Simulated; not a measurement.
# C2H2BF (SMILES C#CBF): MP2/6-311+G(d,p)

Aim: the energy change on altering one bond length of C2H2BF at MP2/6-311+G**, from 2 runs. 

The calculation is run with an electronic-structure code.

68 further runs of the same task are left out: 68 set aside as unsound or not needed. Runs told in other sessions of the task aren't counted.

## 1. The molecule

C2H2BF: 6 atoms, total charge 0, spin state singlet. SMILES: `C#CBF`. The coordinates come from a PBE0-D4/def2-TZVP relaxation.

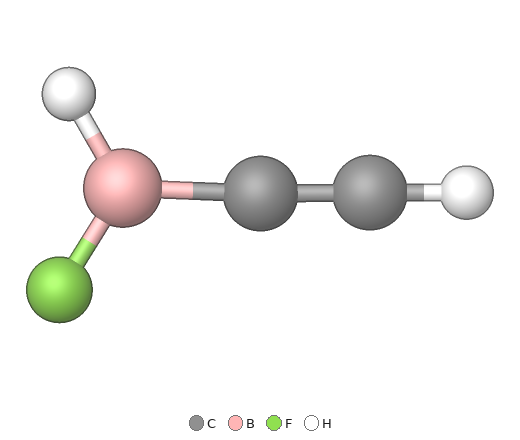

Viewed from a chosen angle; carbon grey, boron pink, fluorine green, hydrogen white.

## 2. A single-point energy at MP2/6-311+G(d,p)

run.yaml

```yaml
crystal:
  periodic: [false, false, false]
  atoms:
    - symbol: C
      position_ang: [-0.021100, 0.988400, -1.258500]
    - symbol: C
      position_ang: [0.000900, 0.222400, -0.327200]
    - symbol: B
      position_ang: [0.026000, -0.684600, 0.891800]
    - symbol: F
      position_ang: [0.064900, -1.994400, 0.729000]
    - symbol: H
      position_ang: [-0.040400, 1.658500, -2.087600]
    - symbol: H
      position_ang: [0.011700, -0.254300, 2.006400]
basis:
  gaussian:
    orbitals: 6-311+G_st__st_.json
correlation:
  method: mp2
  frozen_orbitals: {B: 1, C: 1, F: 1, H: 0}
accuracy: high
```

The basis set 6-311+G** is read from a file made from the Basis Set Exchange's data (not shown).

Run with:

```bash
$ dft run run.yaml --threads 1 --pin off --max-ram 2610MiB --events-out events.jsonl --progress --plain --runs-dir runs
```

Log:

```text
Warning: RAYON_NUM_THREADS=1 ignored (pool sized by the plan → 1); use --threads N
Functional definition: HF
  name "HF"
  exchange = exact_x
  correlation = 0
1770 factors; integrals over basis functions are off by at most 3.4e-9 eV
mean field evaluation 1: about -5468.8220 eV, gradient 3.3e1 eV
mean field evaluation 2: about -5468.8302 eV, gradient 3.3e1 eV
mean field evaluation 4: about -5471.4433 eV, gradient 3.5e0 eV
mean field evaluation 8: about -5471.4789 eV, gradient 6.8e-4 eV
mean field -5471.47889208 eV, -201.0731405822 hartree, gradient 2.1e-8 eV, S^2 0.000000; 0 other end points of the search recorded, 0 dependent functions left out
4 core orbitals not correlated: weight in the atoms' cores, before any rotation towards them, 1.000 or more for the frozen orbitals, at most 0.000 for the correlated occupied ones
reference -5471.47889208 eV, -201.0731405822 hartree; 10, 10 occupied and 86, 86 virtual orbitals, 1770 factors
second order -14.98476905 eV of doubles, -0.00000000 eV of singles
Total energy: -5486.46366112 eV, -201.6238206877 hartree
```

Wall time 3 s (1 thread of Arm Neoverse V1, shared host); peak memory 0.21 GiB.

## 3. The distorted shape, same level

job.yaml

```yaml
crystal:
  periodic: [false, false, false]
  atoms:
    - {symbol: C, position_ang: [-0.026934, 1.184851, -1.234082]}
    - {symbol: C, position_ang: [-0.004934, 0.418851, -0.302782]}
    - {symbol: B, position_ang: [0.020166, -0.488149, 0.916218]}
    - {symbol: F, position_ang: [0.064900, -1.994400, 0.729000]}
    - {symbol: H, position_ang: [-0.046234, 1.854951, -2.063182]}
    - {symbol: H, position_ang: [0.005866, -0.057849, 2.030818]}
basis:
  gaussian: {orbitals: 6-311+G_st__st_.json}
correlation: {method: mp2, frozen_orbitals: {B: 1, C: 1, F: 1, H: 0}}
accuracy: high
```

The basis set 6-311+G** is read from a file made from the Basis Set Exchange's data (not shown).

Run with:

```bash
$ dft run job.yaml --threads 1 --pin off --max-ram 2610MiB --events-out events.jsonl --progress --plain --runs-dir runs
```

Log:

```text
Warning: RAYON_NUM_THREADS=1 ignored (pool sized by the plan → 1); use --threads N
[... 4 set-up lines as earlier in the session ...]
1769 factors; integrals over basis functions are off by at most 3.5e-9 eV
mean field evaluation 1: about -5467.8241 eV, gradient 3.5e1 eV
mean field evaluation 2: about -5467.8321 eV, gradient 3.5e1 eV
mean field evaluation 4: about -5470.7867 eV, gradient 3.8e0 eV
mean field evaluation 8: about -5470.8333 eV, gradient 8.5e-4 eV
mean field -5470.83331391 eV, -201.0494160222 hartree, gradient 1.9e-8 eV, S^2 0.000000; 0 other end points of the search recorded, 0 dependent functions left out
4 core orbitals not correlated: weight in the atoms' cores, before any rotation towards them, 1.000 or more for the frozen orbitals, at most 0.000 for the correlated occupied ones
reference -5470.83331391 eV, -201.0494160222 hartree; 10, 10 occupied and 86, 86 virtual orbitals, 1769 factors
second order -15.12520209 eV of doubles, -0.00000000 eV of singles
Total energy: -5485.95851600 eV, -201.6052569467 hartree
```

Run time: 3.3 s. Hardware: 1 thread of Arm Neoverse V1, shared host; peak memory 0.21 GiB.

## 4. Summary of results

Level: MP2/6-311+G**, 4 core orbitals frozen.

| quantity | value |
| --- | --- |
| first shape: total energy | -201.62382 Eh |
| first shape: correlation energy (4 core orbitals frozen) | -550.7 mEh |
| distorted shape: total energy | -201.60526 Eh |
| distorted shape: correlation energy (4 core orbitals frozen) | -555.8 mEh |
| energy change with the B3–F4 bond stretched from 1.320 to 1.519 Å | 0.505 eV |

In words: With the B3–F4 bond stretched from 1.320 to 1.519 Å the energy rises by 0.51 eV (11.6 kcal/mol). The first shape isn't relaxed at this level, so the change isn't measured from a minimum.
